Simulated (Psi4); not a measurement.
## CH3NSi: field calculation

CH3NSi (Si(CN)H3), SMILES [H][Si]([H])([H])C#N, computed with BLYP/aug-cc-pV(D+d)Z, UKS, dispersion D3(0), in an applied electric field (Psi4 1.11).

The geometry comes from this level: GFN2-xTB.

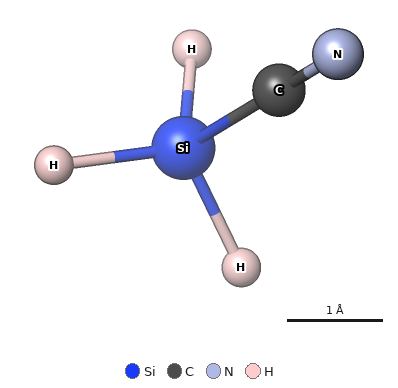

**Figure 1.** The structure (ball-and-stick view, seen at a tilt). Bond lengths as drawn: C–N 1.15 Å, C–Si 1.87 Å and H–Si 1.46 Å.

### Input file (calc.py)
```python
import psi4

psi4.set_memory(1600000000)
psi4.set_num_threads(1)
psi4.core.set_output_file('run.log', False)

m = psi4.geometry("""
0 1
Si    -0.005910     0.005310    -0.607820
C      0.007280    -0.009780     1.257730
N      0.023780    -0.021100     2.402800
H      1.395010     0.016460    -1.024950
H     -0.715770     1.218710    -1.003950
H     -0.704390    -1.209600    -1.023800
units angstrom
symmetry c1
no_reorient
no_com
""")

psi4.set_options({
    'basis': 'aug-cc-pV(D+d)Z',
    'reference': 'uks',
    'scf_type': 'df',
    'perturb_h': True,
    'perturb_with': 'dipole',
    'perturb_dipole': [0.0, 0.0, 0.01],
})

E, wfn = psi4.energy("BLYP-D3ZERO", molecule=m, return_wfn=True)
print(f'BLYP-D3ZERO energy: {E:.10f} Eh')
for k, v in sorted(psi4.core.scalar_variables().items()):
    print(f'{k:45s} {v:18.10f}')
```

Run on 1 thread of Intel Xeon (Granite Rapids), 64 GiB of memory available, shared host.

Run as:
```bash
python calc.py
```

### The program's output
```
=> Loading Basis Set <=

    Name: AUG-CC-PV(D+D)Z
    Role: ORBITAL
    Keyword: BASIS

   => BLYP-D3: Empirical Dispersion <=

        s6 =       1.000000
        s8 =       1.682000
       sr6 =       1.094000
    alpha6 =      14.000000
       sr8 =       1.000000

         ---------------------------------------------------------
                                   SCF
                              UKS Reference
                        1 Threads,   1525 MiB Core
         ---------------------------------------------------------

  ==> Geometry <==

    Molecular point group: c1
    Full point group: C1

    Geometry (in Angstrom), charge = 0, multiplicity = 1:

       Center              X                  Y                   Z               Mass
    ------------   -----------------  -----------------  -----------------  -----------------
         SI          -0.005910000000     0.005310000000    -0.607820000000    27.976926534650
         C            0.007280000000    -0.009780000000     1.257730000000    12.000000000000
         N            0.023780000000    -0.021100000000     2.402800000000    14.003074004430
         H            1.395010000000     0.016460000000    -1.024950000000     1.007825032230
         H           -0.715770000000     1.218710000000    -1.003950000000     1.007825032230
         H           -0.704390000000    -1.209600000000    -1.023800000000     1.007825032230

  Running in c1 symmetry.

  Rotational constants: A =      2.83346  B =      0.14497  C =      0.14496 [cm^-1]
  Rotational constants: A =  84945.08086  B =   4346.08338  C =   4345.77957 [MHz]
  Nuclear repulsion =   83.129794743505514

  Charge       = 0
  Multiplicity = 1
  Electrons    = 30
  Nalpha       = 15
  Nbeta        = 15

  ==> Algorithm <==

  SCF Algorithm Type is DF.
  DIIS enabled.
  MOM disabled.
  Fractional occupation disabled.
  Guess Type is SAD.
  Energy threshold   = 1.00e-06
  Density threshold  = 1.00e-06
  Integral threshold = 1.00e-12

  ==> Primary Basis <==

  Basis Set: AUG-CC-PV(D+D)Z
    Blend: AUG-CC-PV(D+D)Z
    Number of shells: 45
    Number of basis functions: 105
    Number of Cartesian functions: 112
    Spherical Harmonics?: true
    Max angular momentum: 2

  ==> DFT Potential <==

   => LibXC <=

    Version 7.1.2

   => Composite Functional: BLYP-D3ZERO2B <=

    BLYP GGA Exchange-Correlation Functional

    Deriv               =              1
    GGA                 =           TRUE
    Meta                =          FALSE

    Exchange Hybrid     =          FALSE
    MP2 Hybrid          =          FALSE

   => Exchange Functionals <=

    1.0000     XC_GGA_X_B88

   => Correlation Functionals <=

    1.0000     XC_GGA_C_LYP

   => LibXC Density Thresholds  <==

    XC_GGA_C_LYP:  1.00E-14
    XC_GGA_X_B88:  1.00E-15

   => Molecular Quadrature <=

    Radial Scheme          =       TREUTLER
    Pruning Scheme         =           NONE
    Nuclear Scheme         =       TREUTLER

    Blocking Scheme        =         OCTREE
    BS radius alpha        =              1
    Pruning alpha          =              1
    Radial Points          =             75
    Spherical Points       =            302
    Total Points           =         131836
    Total Blocks           =           1063
    Max Points             =            256
    Max Functions          =            105
    Weights Tolerance      =       1.00E-15

   => Loading Basis Set <=

    Name: (AUG-CC-PV(D+D)Z AUX)
    Role: JKFIT
    Keyword: DF_BASIS_SCF

  ==> Integral Setup <==

  DFHelper Memory: AOs need 0.036 GiB; user supplied 0.746 GiB.
  SCF_SUBTYPE=INCORE selected. In-core MEM_DF algorithm will be used.
  Using in-core AOs.

  ==> MemDFJK: Density-Fitted J/K Matrices <==

    J tasked:                   Yes
    K tasked:                    No
    wK tasked:                   No
    Memory [MiB]:               764
    Algorithm:                 Core
    Schwarz Cutoff:           1E-12
    Mask sparsity (%):       0.0000
    Fitting Condition:        1E-10

   => Auxiliary Basis Set <=

  Basis Set: (AUG-CC-PV(D+D)Z AUX)
    Blend: AUG-CC-PVDZ-JKFIT
    Number of shells: 132
    Number of basis functions: 396
    Number of Cartesian functions: 457
    Spherical Harmonics?: true
    Max angular momentum: 3

  Cached 100.0% of DFT collocation blocks in 0.371 [GiB].

  Perturbing V by 0.010000 mu(z).
  Minimum eigenvalue in the overlap matrix is 3.0467373115E-04.
  Reciprocal condition number of the overlap matrix is 3.6263879506E-05.
    Using symmetric orthogonalization.

  ==> Pre-Iterations <==

  SCF Guess: Superposition of Atomic Densities via on-the-fly atomic UHF (no occupation information).

   -------------------------
    Irrep   Nso     Nmo
   -------------------------
     A        105     105
   -------------------------
    Total     105     105
   -------------------------

  ==> Iterations <==

                           Total Energy        Delta E     RMS |[F,P]|

   @DF-UKS iter SAD:  -383.49683380350325   -3.83497e+02   0.00000e+00
   @DF-UKS iter   1:  -383.86836082896082   -3.71527e-01   6.47454e-03 ADIIS/DIIS
   @DF-UKS iter   2:  -383.06797405219129    8.00387e-01   1.25711e-02 ADIIS/DIIS
   @DF-UKS iter   3:  -384.04561591874074   -9.77642e-01   3.92340e-03 ADIIS/DIIS
   @DF-UKS iter   4:  -384.11195612161640   -6.63402e-02   2.01970e-03 ADIIS/DIIS
   @DF-UKS iter   5:  -384.13219050959833   -2.02344e-02   3.09106e-04 ADIIS/DIIS
   @DF-UKS iter   6:  -384.13296632066135   -7.75811e-04   6.59326e-05 DIIS
   @DF-UKS iter   7:  -384.13299137163972   -2.50510e-05   1.09765e-05 DIIS
   @DF-UKS iter   8:  -384.13299214876531   -7.77126e-07   2.12328e-06 DIIS
   @DF-UKS iter   9:  -384.13299217567283   -2.69075e-08   3.49575e-07 DIIS
  Energy and wave function converged.

  ==> Post-Iterations <==

   Electrons on quadrature grid:
      Nalpha   =   14.9999990938 ; deviation = -9.062e-07
      Nbeta    =   14.9999990938 ; deviation = -9.062e-07
      Ntotal   =   29.9999981876 ; deviation = -1.812e-06

   @Spin Contamination Metric:   1.065814104E-14
   @S^2 Expected:                0.000000000E+00
   @S^2 Observed:                1.065814104E-14
   @S   Expected:                0.000000000E+00
   @S   Observed:                0.000000000E+00

    Orbital Energies [Eh]
    ---------------------

    Alpha Occupied:

       1A    -65.537174     2A    -14.057417     3A     -9.973070
       4A     -5.102481     5A     -3.523785     6A     -3.520372
       7A     -3.520362     8A     -0.854811     9A     -0.558274
      10A     -0.416213    11A     -0.358311    12A     -0.358254
      13A     -0.339223    14A     -0.320596    15A     -0.320523

    Alpha Virtual:

      16A     -0.062704    17A     -0.062677    18A     -0.037225
      19A     -0.014044    20A      0.005194    21A      0.009218
      22A      0.009531    23A      0.030854    24A      0.031167
      25A      0.061584    26A      0.061697    27A      0.063070
      28A      0.083613    29A      0.096971    30A      0.097332
      31A      0.118654    32A      0.138639    33A      0.138675
      34A      0.142688    35A      0.161856    36A      0.180192
      37A      0.180554    38A      0.232536    39A      0.236507
      40A      0.237008    41A      0.252193    42A      0.252395
      43A      0.280523    44A      0.291207    45A      0.357483
      46A      0.357632    47A      0.361618    48A      0.366081
      49A      0.366667    50A      0.405869    51A      0.406210
      52A      0.417383    53A      0.433772    54A      0.434787
      55A      0.455814    56A      0.498613    57A      0.550997
      58A      0.561903    59A      0.561969    60A      0.605488
      61A      0.606570    62A      0.646568    63A      0.697909
      64A      0.698284    65A      0.725164    66A      0.725202
      67A      0.749335    68A      0.749797    69A      0.809587
      70A      0.840527    71A      0.840670    72A      0.852262
      73A      0.935886    74A      1.043261    75A      1.054882
      76A      1.055201    77A      1.234845    78A      1.339428
      79A      1.341461    80A      1.383295    81A      1.383726
      82A      1.463043    83A      1.495993    84A      1.496481
      85A      1.648829    86A      1.650396    87A      1.650884
      88A      1.677615    89A      1.792404    90A      1.792731
      91A      1.833911    92A      1.996331    93A      1.997313
      94A      2.109806    95A      2.221817    96A      2.222036
      97A      2.442661    98A      2.442833    99A      2.619222
     100A      2.962242   101A      2.962720   102A      2.987650
     103A      3.023352   104A      3.023484   105A      3.030620

    Beta Occupied:

       1A    -65.537174     2A    -14.057417     3A     -9.973070
       4A     -5.102481     5A     -3.523785     6A     -3.520372
       7A     -3.520362     8A     -0.854811     9A     -0.558274
      10A     -0.416213    11A     -0.358311    12A     -0.358254
      13A     -0.339223    14A     -0.320596    15A     -0.320523

    Beta Virtual:

      16A     -0.062704    17A     -0.062677    18A     -0.037225
      19A     -0.014044    20A      0.005194    21A      0.009218
      22A      0.009531    23A      0.030854    24A      0.031167
      25A      0.061584    26A      0.061697    27A      0.063070
      28A      0.083613    29A      0.096971    30A      0.097332
      31A      0.118654    32A      0.138639    33A      0.138675
      34A      0.142688    35A      0.161856    36A      0.180192
      37A      0.180554    38A      0.232536    39A      0.236507
      40A      0.237008    41A      0.252193    42A      0.252395
      43A      0.280523    44A      0.291207    45A      0.357483
      46A      0.357632    47A      0.361618    48A      0.366081
      49A      0.366667    50A      0.405869    51A      0.406210
      52A      0.417383    53A      0.433772    54A      0.434787
      55A      0.455814    56A      0.498613    57A      0.550997
      58A      0.561903    59A      0.561969    60A      0.605488
      61A      0.606570    62A      0.646568    63A      0.697909
      64A      0.698284    65A      0.725164    66A      0.725202
      67A      0.749335    68A      0.749797    69A      0.809587
      70A      0.840527    71A      0.840670    72A      0.852262
      73A      0.935886    74A      1.043261    75A      1.054882
      76A      1.055201    77A      1.234845    78A      1.339428
      79A      1.341461    80A      1.383295    81A      1.383726
      82A      1.463043    83A      1.495993    84A      1.496481
      85A      1.648829    86A      1.650396    87A      1.650884
      88A      1.677615    89A      1.792404    90A      1.792731
      91A      1.833911    92A      1.996331    93A      1.997313
      94A      2.109806    95A      2.221817    96A      2.222036
      97A      2.442661    98A      2.442833    99A      2.619222
     100A      2.962242   101A      2.962720   102A      2.987650
     103A      3.023352   104A      3.023484   105A      3.030620

    Final Occupation by Irrep:
              A
    DOCC [    15 ]
    SOCC [     0 ]
    NA   [    15 ]
    NB   [    15 ]

  @DF-UKS Final Energy:  -384.13299217567283

   => Energetics <=

    Nuclear Repulsion Energy =             83.1297947435055136
    One-Electron Energy =                -692.4721731200189652
    Two-Electron Energy =                 259.4691899604329137
    DFT Exchange-Correlation Energy =     -34.2573658790137827
    Empirical Dispersion Energy =          -0.0024378805784734
    VV10 Nonlocal Energy =                  0.0000000000000000
    Total Energy =                       -384.1329921756728254

  UHF NO Occupations:
  HONO-2 :   13  A 2.0000000
  HONO-1 :   14  A 2.0000000
  HONO-0 :   15  A 2.0000000
  LUNO+0 :   16  A 0.0000000
  LUNO+1 :   17  A 0.0000000
  LUNO+2 :   18  A 0.0000000
  LUNO+3 :   19  A 0.0000000

Computation Completed

Properties will be evaluated at   0.000000,   0.000000,   0.000000 [a0]

Properties computed using the SCF density matrix

 Multipole Moments:

 ------------------------------------------------------------------------------------
     Multipole            Electronic (a.u.)      Nuclear  (a.u.)        Total (a.u.)
 ------------------------------------------------------------------------------------

 L = 1.  Multiply by 2.5417464519 to convert [e a0] to [Debye]
 Dipole X            :         -0.2103356            0.1932245           -0.0171111
 Dipole Y            :          0.2156657           -0.2011991            0.0144665
 Dipole Z            :        -26.2054239           24.1956754           -2.0097485
 Magnitude           :                                                    2.0098734

 ------------------------------------------------------------------------------------

	total time  =          6 seconds =       0.10 minutes
```

### Standard output
```
BLYP-D3ZERO energy: -384.1329921757 Eh
BLYP-D3 DISPERSION CORRECTION ENERGY               -0.0024378806
CURRENT ENERGY                                   -384.1329921757
CURRENT REFERENCE ENERGY                         -384.1329921757
DD SOLVATION ENERGY                                 0.0000000000
DFT FUNCTIONAL TOTAL ENERGY                      -384.1305542951
DFT TOTAL ENERGY                                 -384.1329921757
DFT VV10 ENERGY                                     0.0000000000
DFT XC ENERGY                                     -34.2573658790
DISPERSION CORRECTION ENERGY                       -0.0024378806
GRID ELECTRONS ALPHA                               14.9999990938
GRID ELECTRONS BETA                                14.9999990938
GRID ELECTRONS TOTAL                               29.9999981876
NUCLEAR REPULSION ENERGY                           83.1297947435
ONE-ELECTRON ENERGY                              -692.4721731200
PCM POLARIZATION ENERGY                             0.0000000000
PE ENERGY                                           0.0000000000
SCF ITERATION ENERGY                             -384.1329921757
SCF ITERATIONS                                      9.0000000000
SCF TOTAL ENERGY                                 -384.1329921757
TWO-ELECTRON ENERGY                               259.4691899604
XC GRID RADIAL POINTS                              75.0000000000
XC GRID SPHERICAL POINTS                          302.0000000000
XC GRID TOTAL POINTS                           131836.0000000000
```

### Summary

```tsv
quantity	value
outcome	converged
total energy	−384.132992 hartree
dispersion energy	−0.002438 hartree
basis functions	105
HOMO	−8.72 eV
LUMO	−1.71 eV
dipole moment	5.11 D
wall time	7.5 s
peak memory	0.66 GiB
```
